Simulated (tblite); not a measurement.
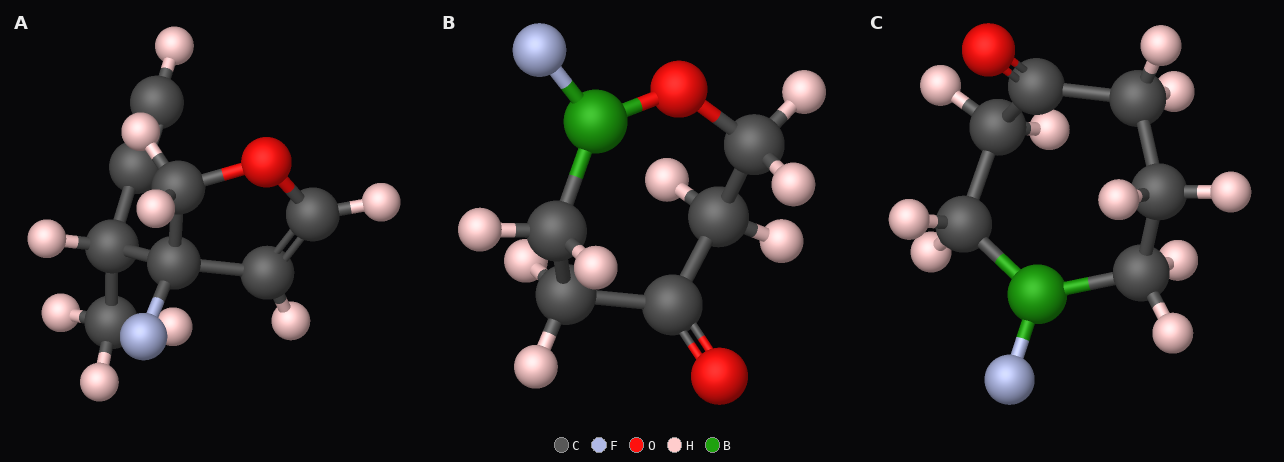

Figure made from data computed with tblite.

```xyz
19
charge 0, multiplicity 1
O    -0.3805   -2.2052   -1.2411
C    -0.2364   -1.5196   -0.2597
C     1.1305   -1.2054    0.3046
C     1.6626    0.1224   -0.2521
C     0.9008    1.3611    0.2436
B    -0.5782    1.5382   -0.3061
F    -0.8958    2.7177   -0.8223
C    -1.7301    0.4546   -0.2750
C    -1.4072   -0.8678    0.4406
H     1.8134   -2.0023    0.0040
H     1.0921   -1.1583    1.3932
H     2.7090    0.2119    0.0487
H     1.6334    0.0859   -1.3425
H     0.8736    1.3255    1.3373
H     1.4905    2.2430   -0.0174
H    -2.0173    0.2265   -1.3067
H    -2.6233    0.8924    0.1802
H    -2.2693   -1.5340    0.3751
H    -1.1777   -0.6773    1.4882
```

Which picture belongs to the input above?

Answer. C. The file holds C6H10BFO, `O=C1CCCB(F)CC1`.

Timing: 3 timed runs behind this (inputs of 17 to 19 atoms) took 0.4 to 0.75 s of wall time each, on one thread of Arm Neoverse V1 or Arm Neoverse V2. The hosts were shared, so the times are rough.
